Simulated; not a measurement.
## Saddle-point search, with input and output: C2F4 (part 1 of 2)

System: C2F4, SMILES FC(F)=C(F)F.
Method: HF/STO-3G, RHF.

The run did not end well. The geometry was optimised with HF/STO-3G.

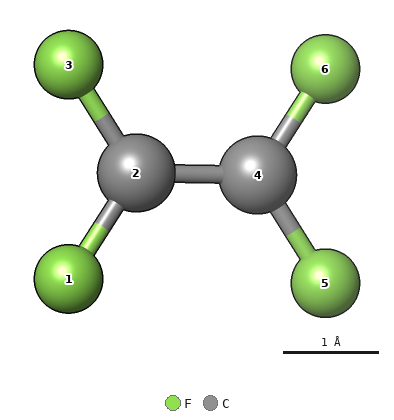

Fig. 1: The input geometry (ball-and-stick view, seen at an oblique angle; atoms are numbered from 1 in the order of the input).

What the run reported:

```tsv
quantity	value
outcome	not converged
hardware	1 thread of Arm Neoverse V2, 24 GiB of memory available, shared host
wall time	27 s
peak memory	0.08 GiB
```

What went wrong:

The run did not converge: “the saddle search did not converge after 80 steps: max|allowed force component| = 1.11e1 eV/Å (threshold 5.0e-2). At the last step the curvature along the mode is +10.801 eV/Å² (by the climb's estimate, not read by a force call), not resolved as negative, so the search is still climbing …” Its last values are not results.

Input file:
```yaml
crystal:
  periodic: [false, false, false]
  atoms:
    - symbol: F
      position_ang: [1.202382, -1.157805, -0.730949]
    - symbol: C
      position_ang: [0.204262, -0.646010, 0.025985]
    - symbol: F
      position_ang: [-0.352341, -1.556203, 0.858373]
    - symbol: C
      position_ang: [-0.190240, 0.624633, -0.041389]
    - symbol: F
      position_ang: [0.366366, 1.534875, -0.873719]
    - symbol: F
      position_ang: [-1.188329, 1.136409, 0.715600]
basis:
  gaussian: {orbitals: STO-3G}
hamiltonian: {xc: hf}
saddle:
  max_steps: 80
  final_atoms:
    - {symbol: F, position_ang: [1.472117, -1.047418, -0.224229]}
    - {symbol: C, position_ang: [0.204283, -0.645980, 0.025967]}
    - {symbol: F, position_ang: [-0.621848, -1.667063, 0.351621]}
    - {symbol: C, position_ang: [-0.190230, 0.624616, -0.041390]}
    - {symbol: F, position_ang: [0.635917, 1.645699, -0.367004]}
    - {symbol: F, position_ang: [-1.458051, 1.026068, 0.208852]}
```

Launched with:
```bash
dft run in.yaml --threads 1 --pin off --max-ram 2610MiB --events-out events.jsonl --progress --plain --runs-dir runs
```

What the program printed:
```
Functional definition: HF
  name "HF"
  exchange = exact_x
  correlation = 0
463 factors; integrals over basis functions are off by at most 8.0e-6 eV
mean field evaluation 1: about -12699.5958 eV, gradient 3.9e1 eV
mean field evaluation 2: about -12699.7828 eV, gradient 3.9e1 eV
mean field evaluation 4: about -12705.1404 eV, gradient 2.6e0 eV
mean field evaluation 8: about -12705.1794 eV, gradient 2.2e-5 eV
mean field -12705.17937936 eV, -466.9067303117 hartree, gradient 5.5e-5 eV, S^2 0.000000; 0 other end points of the search recorded, 0 dependent functions left out
the calculation of the forces begins
reference -12705.17937936 eV, -466.9067303117 hartree; 24, 24 occupied and 6, 6 virtual orbitals, 463 factors
463 factors; integrals over basis functions are off by at most 8.0e-6 eV
mean field evaluation 16: about -12705.1794 eV, gradient 4.4e-2 eV
mean field -12705.17938166 eV, -466.9067303960 hartree, gradient 5.6e-5 eV, S^2 0.000000; 0 other end points of the search recorded, 0 dependent functions left out
[... from here on the field's lines of each further geometry are left out, up to the last ...]
saddle end point (first): F+E_penalty+E_count = -12705.17937936 eV  max|allowed force component| = 6.897e-3 eV/Å  (21 SCF iters)
saddle end point (last): F+E_penalty+E_count = -12705.17938166 eV  max|allowed force component| = 1.631e-4 eV/Å  (21 SCF iters)
saddle step   1: F+E_penalty+E_count = -12705.16048312 eV  max|allowed force component| = 1.008e0 eV/Å  curvature = -66.0449 eV/Å²  mode residual = 8.61e1 eV/Å² (by the climb's estimate)  Δτ_max = 0.0000 Å  (0 rotations, 1 force calls, 23 SCF iters)  cluster: 3 rotations left out, max|force component along them| = 2.858e-7 eV/Å
saddle step   2: F+E_penalty+E_count = -12705.16177840 eV  max|allowed force component| = 5.499e-1 eV/Å  curvature = -18.3772 eV/Å²  mode residual = 3.27e1 eV/Å² (by the climb's estimate)  Δτ_max = 0.0121 Å  (0 rotations, 1 force calls, 24 SCF iters)  cluster: 3 rotations left out, max|force component along them| = 5.036e-10 eV/Å
saddle step   3: F+E_penalty+E_count = -12705.14121682 eV  max|allowed force component| = 1.276e0 eV/Å  curvature = +16.5463 eV/Å²  mode residual = 2.48e1 eV/Å² (by the climb's estimate)  Δτ_max = 0.0214 Å  (0 rotations, 1 force calls, 24 SCF iters)  cluster: 3 rotations left out, max|force component along them| = 5.235e-8 eV/Å
saddle step   4: F+E_penalty+E_count = -12705.15663291 eV  max|allowed force component| = 6.544e-1 eV/Å  curvature = +8.3274 eV/Å²  mode residual = 1.75e1 eV/Å² (by the climb's estimate)  Δτ_max = 0.0199 Å  (0 rotations, 1 force calls, 24 SCF iters)  cluster: 3 rotations left out, max|force component along them| = 2.064e-8 eV/Å
saddle step   5: F+E_penalty+E_count = -12705.15460942 eV  max|allowed force component| = 8.005e-1 eV/Å  curvature = +32.8981 eV/Å²  mode residual = 4.68e1 eV/Å² (by the climb's estimate)  Δτ_max = 0.0129 Å  (0 rotations, 1 force calls, 24 SCF iters)  cluster: 3 rotations left out, max|force component along them| = 3.556e-8 eV/Å
saddle step   6: F+E_penalty+E_count = -12705.13418913 eV  max|allowed force component| = 1.347e0 eV/Å  curvature = +17.0817 eV/Å²  mode residual = 3.61e1 eV/Å² (by the climb's estimate)  Δτ_max = 0.0129 Å  (0 rotations, 1 force calls, 25 SCF iters)  cluster: 3 rotations left out, max|force component along them| = 3.790e-8 eV/Å
saddle step   7: F+E_penalty+E_count = -12705.11281028 eV  max|allowed force component| = 1.791e0 eV/Å  curvature = +19.9155 eV/Å²  mode residual = 3.19e1 eV/Å² (by the climb's estimate)  Δτ_max = 0.0193 Å  (0 rotations, 1 force calls, 24 SCF iters)  cluster: 3 rotations left out, max|force component along them| = 5.020e-8 eV/Å
saddle step   8: F+E_penalty+E_count = -12705.08682205 eV  max|allowed force component| = 1.792e0 eV/Å  curvature = +8.7417 eV/Å²  mode residual = 1.52e1 eV/Å² (by the climb's estimate)  Δτ_max = 0.0289 Å  (0 rotations, 1 force calls, 25 SCF iters)  cluster: 3 rotations left out, max|force component along them| = 9.146e-8 eV/Å
saddle step   9: F+E_penalty+E_count = -12705.08564639 eV  max|allowed force component| = 1.577e0 eV/Å  curvature = +2.6937 eV/Å²  mode residual = 2.98e0 eV/Å² (by the climb's estimate)  Δτ_max = 0.0434 Å  (0 rotations, 1 force calls, 25 SCF iters)  cluster: 3 rotations left out, max|force component along them| = 3.755e-8 eV/Å
saddle step  10: F+E_penalty+E_count = -12705.09892844 eV  max|allowed force component| = 1.094e0 eV/Å  curvature = +2.7778 eV/Å²  mode residual = 3.45e0 eV/Å² (by the climb's estimate)  Δτ_max = 0.0434 Å  (0 rotations, 1 force calls, 23 SCF iters)  cluster: 3 rotations left out, max|force component along them| = 1.620e-8 eV/Å
saddle step  11: F+E_penalty+E_count = -12705.05317671 eV  max|allowed force component| = 1.130e0 eV/Å  curvature = +3.1721 eV/Å²  mode residual = 4.10e0 eV/Å² (by the climb's estimate)  Δτ_max = 0.0651 Å  (0 rotations, 1 force calls, 31 SCF iters)  cluster: 3 rotations left out, max|force component along them| = 2.123e-8 eV/Å
saddle step  12: F+E_penalty+E_count = -12704.82869202 eV  max|allowed force component| = 1.929e0 eV/Å  curvature = +4.3594 eV/Å²  mode residual = 7.34e0 eV/Å² (by the climb's estimate)  Δτ_max = 0.0977 Å  (0 rotations, 1 force calls, 30 SCF iters)  cluster: 3 rotations left out, max|force component along them| = 7.894e-8 eV/Å
saddle step  70: F+E_penalty+E_count = -12704.61216218 eV  max|allowed force component| = 7.224e0 eV/Å  curvature = +27.9135 eV/Å²  mode residual = 3.33e1 eV/Å² (by the climb's estimate)  Δτ_max = 0.0450 Å  (0 rotations, 1 force calls, 24 SCF iters)  cluster: 3 rotations left out, max|force component along them| = 4.942e-7 eV/Å
saddle step  71: F+E_penalty+E_count = -12704.50523533 eV  max|allowed force component| = 7.336e0 eV/Å  curvature = +17.0672 eV/Å²  mode residual = 2.69e1 eV/Å² (by the climb's estimate)  Δτ_max = 0.0450 Å  (0 rotations, 1 force calls, 24 SCF iters)  cluster: 3 rotations left out, max|force component along them| = 8.498e-8 eV/Å
saddle step  72: F+E_penalty+E_count = -12704.31654306 eV  max|allowed force component| = 7.746e0 eV/Å  curvature = +10.7483 eV/Å²  mode residual = 1.98e1 eV/Å² (by the climb's estimate)  Δτ_max = 0.0675 Å  (0 rotations, 1 force calls, 32 SCF iters)  cluster: 3 rotations left out, max|force component along them| = 4.797e-7 eV/Å
saddle step  73: F+E_penalty+E_count = -12704.00379982 eV  max|allowed force component| = 7.890e0 eV/Å  curvature = +8.1694 eV/Å²  mode residual = 1.50e1 eV/Å² (by the climb's estimate)  Δτ_max = 0.1013 Å  (0 rotations, 1 force calls, 31 SCF iters)  cluster: 3 rotations left out, max|force component along them| = 1.442e-7 eV/Å
saddle step  74: F+E_penalty+E_count = -12703.31991968 eV  max|allowed force component| = 9.866e0 eV/Å  curvature = -1.2633 eV/Å²  mode residual = 2.33e0 eV/Å² (by the climb's estimate)  Δτ_max = 0.1012 Å  (0 rotations, 1 force calls, 30 SCF iters)  cluster: 3 rotations left out, max|force component along them| = 4.132e-7 eV/Å
saddle step  75: F+E_penalty+E_count = -12703.33706858 eV  max|allowed force component| = 8.348e0 eV/Å  curvature = +6.5411 eV/Å²  mode residual = 1.09e1 eV/Å² (by the climb's estimate)  Δτ_max = 0.1012 Å  (0 rotations, 1 force calls, 33 SCF iters)  cluster: 3 rotations left out, max|force component along them| = 1.058e-6 eV/Å
saddle step  76: F+E_penalty+E_count = -12703.52000684 eV  max|allowed force component| = 5.393e0 eV/Å  curvature = +9.2636 eV/Å²  mode residual = 1.63e1 eV/Å² (by the climb's estimate)  Δτ_max = 0.0608 Å  (0 rotations, 1 force calls, 33 SCF iters)  cluster: 3 rotations left out, max|force component along them| = 5.573e-7 eV/Å
saddle step  77: F+E_penalty+E_count = -12703.08036251 eV  max|allowed force component| = 6.214e0 eV/Å  curvature = +6.4318 eV/Å²  mode residual = 1.24e1 eV/Å² (by the climb's estimate)  Δτ_max = 0.0608 Å  (0 rotations, 1 force calls, 33 SCF iters)  cluster: 3 rotations left out, max|force component along them| = 4.021e-7 eV/Å
saddle step  78: F+E_penalty+E_count = -12702.01826819 eV  max|allowed force component| = 9.086e0 eV/Å  curvature = +28.9206 eV/Å²  mode residual = 3.07e1 eV/Å² (by the climb's estimate)  Δτ_max = 0.0911 Å  (0 rotations, 1 force calls, 34 SCF iters)  cluster: 3 rotations left out, max|force component along them| = 1.850e-6 eV/Å
the calculation of the forces begins
reference -12702.60284900 eV, -466.8120445675 hartree; 24, 24 occupied and 6, 6 virtual orbitals, 464 factors
saddle step  79: F+E_penalty+E_count = -12702.60284900 eV  max|allowed force component| = 9.299e0 eV/Å  curvature = +14.8106 eV/Å²  mode residual = 1.94e1 eV/Å² (by the climb's estimate)  Δτ_max = 0.0911 Å  (0 rotations, 1 force calls, 33 SCF iters)  cluster: 3 rotations left out, max|force component along them| = 1.174e-6 eV/Å
these checks for a lower state are left out or cut short: starts, cluster_reference, orbital_swaps, neighbouring_geometries, increment
464 factors; integrals over basis functions are off by at most 1.2e-5 eV
mean field -12701.49428198 eV, -466.7713054809 hartree, gradient 1.4e-5 eV, S^2 0.000000; 0 other end points of the search recorded, 0 dependent functions left out
the calculation of the forces begins
reference -12701.49428198 eV, -466.7713054809 hartree; 24, 24 occupied and 6, 6 virtual orbitals, 464 factors
saddle step  80: F+E_penalty+E_count = -12701.49428198 eV  max|allowed force component| = 1.111e1 eV/Å  curvature = +10.8013 eV/Å²  mode residual = 1.62e1 eV/Å² (by the climb's estimate)  Δτ_max = 0.0911 Å  (0 rotations, 1 force calls, 34 SCF iters)  cluster: 3 rotations left out, max|force component along them| = 1.538e-6 eV/Å
saddle search: converged on a point 3.685 eV over the first end point and 3.685 eV over the last (a height may lie 1.2e-4 eV lower or 1.2e-4 eV higher, as its energies on support functions err as they are read and their second-order corrections leave open); that the paths down from it lead to those two is not shown, since the search did not follow them: a relaxation from the point displaced along its mode, and one against it, show where they lead (saddle.final_atoms)
Error: the saddle search did not converge after 80 steps: max|allowed force component| = 1.11e1 eV/Å (threshold 5.0e-2). At the last step the curvature along the mode is +10.801 eV/Å² (by the climb's estimate, not read by a force call), not resolved as negative, so the search is still climbing. To go on, set a larger `saddle.max_steps` (a set value also replaces the default of 250 for a search that goes on from a second negative curvature), or change `saddle.initial_path`, or search again from the last step's geometry and mode without `saddle.final_atoms` or `saddle.initial_path`. With `saddle.order_check` unset, a search from the last step can check the order less strictly than this one. `saddle.order_check: true` asks for the full check and warns where it cannot tell. Where this run's directory can be resumed (`checkpoint.write`), a resume goes on for up to `saddle.max_steps` more
F+E_penalty+E_count at the last step = -12701.49428198 eV
to start another search from the last step: its geometry and its mode (saddle.mode_guess, Cartesian, in the place of saddle.final_atoms and saddle.initial_path), with saddle.order_check: true (the message says why):
  atoms:
    - { symbol: F, position_ang: [1.44212289, -1.53998097, -0.37385587] }
    - { symbol: C, position_ang: [0.48475753, -0.54877964, -0.16235093] }
    - { symbol: F, position_ang: [-0.62249564, -1.34729487, 0.54535732] }
    - { symbol: C, position_ang: [-0.28381513, 0.57004007, -0.05709844] }
    - { symbol: F, position_ang: [0.34992628, 1.79639637, -0.55810442] }
    - { symbol: F, position_ang: [-1.32835193, 1.00552955, 0.55991135] }
  mode_guess:
    - [0.19765591, -0.49471318, 0.30528715]
    - [0.23026227, 0.16670749, -0.39916663]
    - [-0.15596617, 0.27858824, -0.23129665]
    - [-0.06330317, -0.07633400, 0.21506243]
    - [-0.30127148, 0.14696683, -0.09304505]
    - [0.09262264, -0.02121537, 0.20315875]
  order_check: true
```

Trajectory as extended XYZ (Å, eV, eV/Å), 34 of the 80 frames kept, from step=1 to step=80:
```
6
Properties=species:S:1:pos:R:3:forces:R:3 step=1 energy=-12705.16048
F     1.3598   -1.1081   -0.4884    0.2809   0.1357  -0.1793
C     0.2024   -0.6398    0.0256    0.3131  -1.0082   0.0536
F    -0.5029   -1.6279    0.6170   -0.3137  -0.0303   0.1736
C    -0.1883    0.6185   -0.0411   -0.3130   1.0083  -0.0532
F     0.5170    1.6065   -0.6323    0.3137   0.0302  -0.1738
F    -1.3458    1.0867    0.4731   -0.2810  -0.1357   0.1792
6
Properties=species:S:1:pos:R:3:forces:R:3 step=3 energy=-12705.14122
F     1.3584   -1.1183   -0.4902    0.4114   0.1787  -0.1721
C     0.2145   -0.6372    0.0373   -0.2554  -1.2757   0.2130
F    -0.5075   -1.6426    0.6074    0.0348   0.5598  -0.0068
C    -0.1742    0.6256   -0.0267   -1.0205   0.6157   0.1499
F     0.5005    1.6103   -0.6407    0.6903   0.3178  -0.3122
F    -1.3494    1.0980    0.4667    0.1394  -0.3964   0.1282
6
Properties=species:S:1:pos:R:3:forces:R:3 step=6 energy=-12705.13419
F     1.3677   -1.1164   -0.4885    0.1029   0.2159  -0.1091
C     0.2086   -0.6426    0.0229   -0.4226  -1.3466   0.5212
F    -0.5070   -1.6531    0.6219    0.3845   1.0700  -0.4269
C    -0.1814    0.6251   -0.0447   -1.3262   0.4888   0.5813
F     0.5093    1.6152   -0.6335    0.5625   0.2209  -0.3345
F    -1.3551    1.1078    0.4756    0.6989  -0.6489  -0.2319
6
Properties=species:S:1:pos:R:3:forces:R:3 step=8 energy=-12705.08682
F     1.3553   -1.1418   -0.4730    0.8698   0.2409  -0.5289
C     0.2150   -0.6395    0.0184   -0.9805  -1.4689   0.8536
F    -0.4907   -1.6590    0.6105    0.0830   1.0712  -0.2517
C    -0.1813    0.6240   -0.0398   -1.1139   1.7921   0.1154
F     0.5068    1.6371   -0.6429   -0.0138  -0.7072   0.2159
F    -1.3630    1.1151    0.4807    1.1554  -0.9282  -0.4043
6
Properties=species:S:1:pos:R:3:forces:R:3 step=11 energy=-12705.05318
F     1.3688   -1.2478   -0.4560    0.2907   0.5526  -0.3103
C     0.2589   -0.6259   -0.0133   -0.6623  -1.1303   0.6850
F    -0.5591   -1.5246    0.6221    0.3108   0.3940  -0.2641
C    -0.1361    0.6401   -0.0694   -0.9266   0.8259   0.2460
F     0.4520    1.7229   -0.6293    0.2538  -0.4786  -0.0026
F    -1.3424    0.9712    0.4999    0.7336  -0.1637  -0.3541
6
Properties=species:S:1:pos:R:3:forces:R:3 step=13 energy=-12704.69396
F     1.3718   -1.3845   -0.4381   -1.0077   1.9184   0.0054
C     0.2981   -0.6106   -0.0470    0.1924  -2.8145   0.7097
F    -0.5773   -1.4203    0.6561    0.6494   0.3059  -0.6425
C    -0.1310    0.6380   -0.1427    0.1725   2.3148   0.2662
F     0.3960    1.8367   -0.5689   -0.0338  -1.8431  -0.0784
F    -1.3155    0.8766    0.4944    0.0271   0.1185  -0.2604
```
